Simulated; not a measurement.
# Run report: TlAt, single-point calculation

The run: single-point calculation of TlAt (2 atoms in the cell). Method and program: DFT PBE, scalar-relativistic, plane waves, PAW, no spin polarisation.

The structure was built on a prototype by a generator; it need not be a known phase. It belongs to a series of runs on one base structure; here: atom 1 (Tl) moved 0.12 A along y.

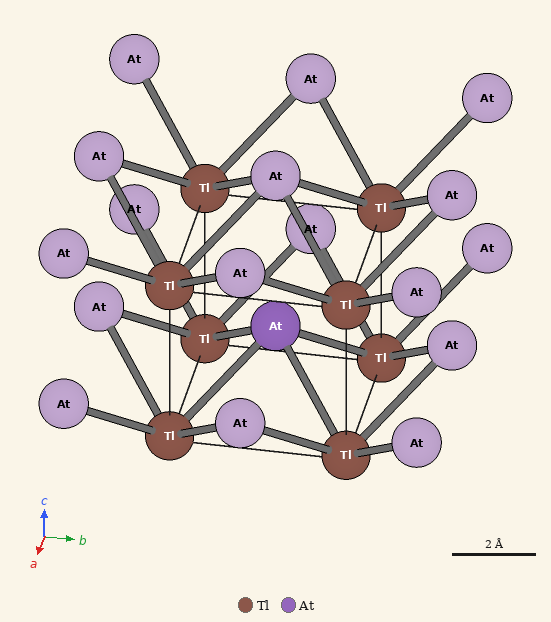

Fig. 1: The input geometry (ball-and-stick view of the cell of the calculation, set on other vectors, seen at an oblique angle; neighbours outside the cell are drawn fainter).

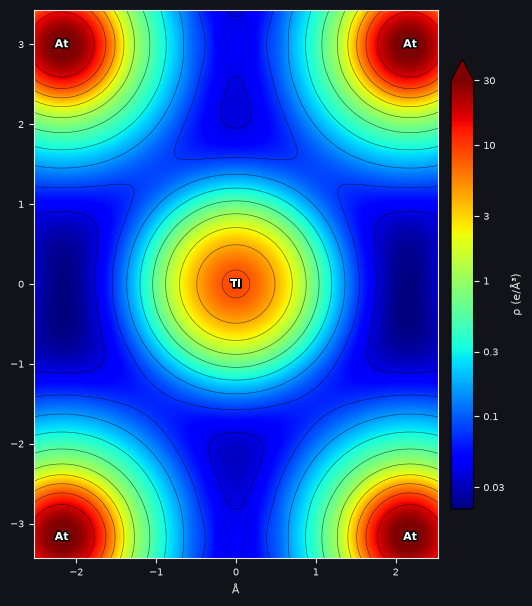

Fig. 2: Valence electron density on the (101̄) plane of the conventional cell. Atoms in the plane: Tl and At. Tl–At (3.71 Å): ρ at the midpoint is about 0.09 e/Å³. Away from the nuclei the density in this plane falls to 0.02 e/Å³ at its lowest. The fields are those of the smooth PAW valence density.

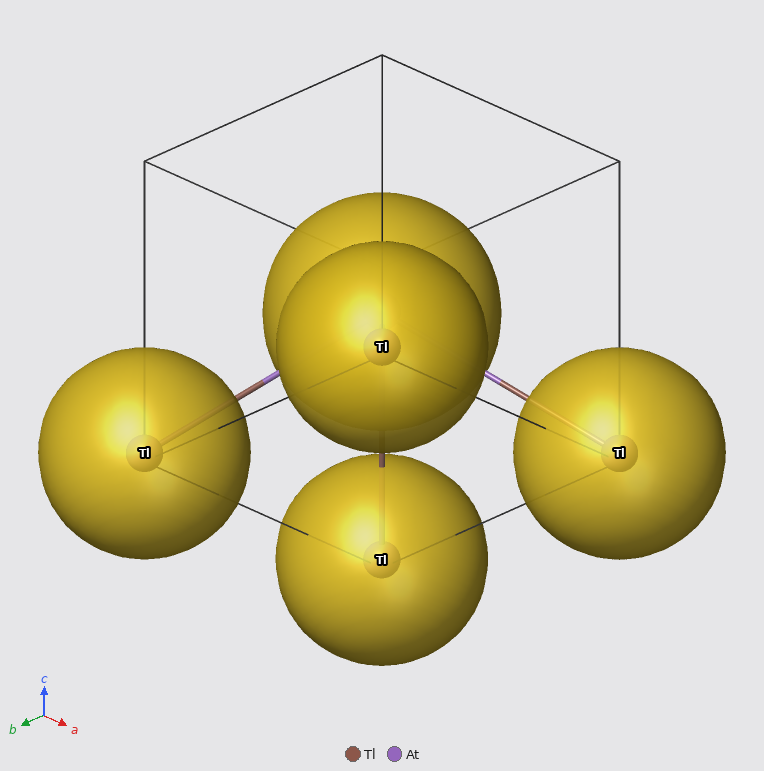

Fig. 3: Isosurface of the valence electron density at 0.15 e/Å³ (yellow), seen at an oblique angle. Sticks mark near contacts. The outline is the cell set on symmetry axes. At this value the density breaks into separate islands; it holds about 90 % of the electrons treated as valence (semicore included). It is pinched off along the Tl–At (3.71 Å) contacts. On the grid the lowest density along these lines, outside the cores, is 0.09 e/Å³ (Tl–At, 3.71 Å).

The input that produced these results follows, with the program's output.

Input:
```yaml
crystal:
  lattice:
    - [4.3618923389, 0.0, 0.0]
    - [0.0, 4.3618923389, 0.0]
    - [0.0, 0.0, 4.3618923389]
  atoms:
    - { symbol: Tl, position: [0.0, 0.0275109954, 0.0] }
    - { symbol: At, position: [0.5, 0.5, 0.5] }
basis:
  ecutwfc: 600
  ecutrho_ratio: 5
kpoints:
  mp_grid: { grid: [6, 6, 6] }
hamiltonian:
  xc: pbe
scf:
  occupations: { method: gaussian, width: 0.05 }
output:
  forces: true
  stress: true
  eigenvalues: true
  write_density: true
  write_potential: true
  elf: true
  volumetric_format: npy
```

Run as:
```bash
dft run input.yaml --threads 2 --pin off --max-ram 3072MiB --backend cpu --events-out ev --progress --plain --runs-dir out
```

Log:
```
Warning: basis.ecutwfc = 600 eV is below the records' recommended 620 eV, and the density's cutoff is lower with it unless basis.ecutrho_ratio is high enough to keep the records' density cutoff: compare with a run at a higher cutoff
Engine: dft, aarch64-unknown-linux-gnu
Pseudopotentials: kind: paw
Pseudopotential: Tl, paw, valence charge 13, recommended cutoff 420 eV (normal), Tl.paw
Pseudopotential: At, paw, valence charge 25, recommended cutoff 620 eV (normal), At.paw
Functional definition: PBE
  parameter kappa = 0.804
  parameter beta = 0.06672455060314922
  exchange = pbe_x(kappa = kappa, mu = beta*pi^2/3)
  correlation = pbe_c(beta = beta)
Crystal: 2 atoms, lattice volume = 82.990 Å³
Basis set: ecut = 600 eV, 2777 PW (Γ), exchange–correlation on 80×80×80 points (8 copies of the dense FFT grid, shifted against one another)
Bands: 23, of which v1, the nominal top of the filled ones, is band 19 counted from 1 (18 counted from 0)
Symmetry: 8 space group operations
Space group: P4mm (ITA 99), of the structure as read, at distance tolerance 4.4e-5 Å
k-points: 40 of 216 (time reversal used)
Non-local potential: Tl, projectors of the file, l = 0: 2, l = 1: 2, l = 2: 2, l = 3: 1
Non-local potential: At, projectors of the file, l = 0: 3, l = 1: 3, l = 2: 3, l = 3: 2
PAW form: soft (Blöchl's): semilocal exchange-correlation on the pseudo side does not see the compensation charge
PAW one-centre angular grid: Tl, 590 points (default); XC on 64 Gauss nodes
PAW one-centre angular grid: At, 590 points (default); XC on 64 Gauss nodes
Initial density: superposition of atomic densities (chi_scale 0.1, normalization cell, long waves kept (reshape's long-wave potential 0.00 eV rms))
Initial wavefunctions: pseudopotential atomic-orbital guess
Functional: x = pbe(κ = 0.804, μ = 0.2195149727645171), c = pbe(β = 0.06672455060314922)
SCF iter   1: F=—  HF=-29200.147710 eV  |F-HF|=—  |Δ(HF+E_count)|=         —  Δρ=2.42e-2  dr2=8.59e-1  ethr=3.10e-3  ⟨swp⟩=5.4  Hψ=4101  notcnv=0
preconditioner: auto → Resta (q_TF=auto, 2.395 Å⁻¹)  ε∞=3.1  [insulator: Δε(μ)=0.815 eV  Ē_g=12.524 eV  σ=0.050 eV  W_gap=1.00  n_scr=18 (ndim 8)  ℏωp=18.2 eV  f_vac=0.000  D(μ)=0.00/eV (n_scr^D=0)  ε∞_Penn≈3.1]
SCF iter   2: F=—  HF=-29199.850769 eV  |F-HF|=—  |Δ(HF+E_count)|=   2.97e-1  Δρ=7.56e-3  dr2=6.83e-2  ethr=2.26e-3  ⟨swp⟩=4.0  Hψ=2122  notcnv=0
SCF iter   3: F=—  HF=-29199.831557 eV  |F-HF|=—  |Δ(HF+E_count)|=   1.92e-2  Δρ=2.69e-3  dr2=3.71e-3  ethr=1.80e-4  ⟨swp⟩=3.5  Hψ=1715  notcnv=0
SCF iter   4: F=—  HF=-29199.833034 eV  |F-HF|=—  |Δ(HF+E_count)|=   1.48e-3  Δρ=4.16e-4  dr2=2.26e-4  ethr=9.76e-6  ⟨swp⟩=3.0  Hψ=1805  notcnv=0
SCF iter   5: F=—  HF=-29199.833182 eV  |F-HF|=—  |Δ(HF+E_count)|=   1.48e-4  Δρ=1.24e-4  dr2=9.95e-6  ethr=5.95e-7  ⟨swp⟩=2.0  Hψ=1320  notcnv=0
SCF iter   6: F=—  HF=-29199.833196 eV  |F-HF|=—  |Δ(HF+E_count)|=   1.45e-5  Δρ=3.01e-5  dr2=6.64e-7  ethr=2.62e-8  ⟨swp⟩=3.0  Hψ=1787  notcnv=0
SCF iter   7: F=-29199.833197 eV  HF=-29199.833197 eV  |F-HF|=1.95e-8  |Δ(HF+E_count)|=   1.20e-6  Δρ=4.08e-6  dr2=1.39e-8  ethr=2.63e-10  ⟨swp⟩=12.2  Hψ=7102  notcnv=0
SCF 1 converged in 7 iterations: F = -29199.833197 eV  dr2 = 1.39e-8
  greatest PAW one-centre occupation: 1.000 electrons in one spin orbital (limit 2), on the At atom at site 1 (counted from 0), in its partial waves of l = 0
SCF converged after 7 iterations
Free energy (F): -29199.833197 eV
Harris-Foulkes:  -29199.833197 eV  (|F-HF|=1.95e-8)
Internal energy: -29199.833197 eV  (E = F + TS)
E sigma→0 (E₀):  -29199.833197 eV
Fermi energy:    7.379028 eV
--- Per-component energies (eV) ---
  E_band       = -1251.285801
  E_kinetic    = 1204.574926
  E_local      = -9421.662023  (includes V_loc(G=0)·N_el)
  E_nonlocal   = 2325.497567
  E_hartree    = 3136.086012
  E_xc         = -490.133094
  E_vxc        = -445.375686  (∫ρ·V_xc dr)
  E_paw        = -21376.956290  (= ΣΔE_a)
  E_vpaw       = -1186.489457  (= ΣTr[D̂ρ^β])
  E_aug_tail   = -0.000051  (compensation charges beyond the density's cutoff)
  E_ewald      = -4577.240244
  E_smearing   = -0.000000  (= −TS)
  E_closure    = 0.000000  (closes the sum)
  Σ components = -29199.833197   (vs F -29199.833197, Δ=0.00e0)
--- Forces (eV/Å), atoms counted from 1 ---
  atom   1  Tl    -0.00000000    -0.00758958     0.00000000
  atom   2  At    -0.00000000     0.00758679     0.00000000
  max |Σ_I F_I| component: 2.79e-6 eV/Å
--- Stress (GPa, compression-positive) ---
        0.040017      -0.000000       0.000000
       -0.000000       0.062321       0.000000
        0.000000       0.000000       0.040017
  P = ⅓ Tr σ = 0.0475 GPa (0.475 kbar)
--- Band table (eV; the first three rows and the last of 40) ---
  k-point 0: bands = ["-173.3702", "-103.7277", "-103.7277", "-103.7269", "-26.7497", "-26.7489", "-26.7486", "-26.7480", "-26.7480", "-7.0069", "-3.8368", "-3.8352", "-3.7627", "-3.7627", "-3.7616", "1.7544", "5.8378", "5.8378", "5.8566", "12.0030", "12.2461", "12.5413", "12.5413"]
  k-point 1: bands = ["-173.3702", "-103.7277", "-103.7277", "-103.7269", "-26.7493", "-26.7490", "-26.7484", "-26.7482", "-26.7480", "-6.9655", "-3.8355", "-3.8204", "-3.7692", "-3.7684", "-3.7622", "1.6066", "5.8054", "5.9689", "5.9933", "10.8557", "11.9717", "12.1450", "12.5840"]
  k-point 2: bands = ["-173.3702", "-103.7277", "-103.7277", "-103.7269", "-26.7493", "-26.7490", "-26.7484", "-26.7480", "-26.7474", "-6.8795", "-3.8336", "-3.7906", "-3.7819", "-3.7819", "-3.7613", "1.2908", "6.0303", "6.2681", "6.2877", "9.0160", "11.3554", "11.3586", "12.8859"]
  k-point 39: bands = ["-173.3702", "-103.7277", "-103.7277", "-103.7269", "-26.7499", "-26.7491", "-26.7491", "-26.7459", "-26.7449", "-6.5860", "-3.8202", "-3.8202", "-3.8173", "-3.7350", "-3.7335", "2.8318", "5.0258", "5.0258", "5.0458", "8.1976", "8.2202", "8.2202", "18.7678"]
```

Summary:

- outcome: converged
- space group (tolerance 0.01 Å): P4mm (99)
- electrons treated: 38
- free energy: −29199.8332 eV
- Fermi energy: 7.379 eV
- gap on the k-point mesh: 1.37 eV
- pressure: 0.05 GPa
- largest force (length of the vector): 0.008 eV/Å
- hardware: 2 threads of Arm Neoverse V2, 24 GiB of memory available, shared host
- wall time: 6.8 s (CPU time 13 s)
- peak memory: 0.41 GiB

Remarks:

The program warns: the cutoff is below the recommended one. Spin–orbit coupling is left out, which matters for At and Tl.
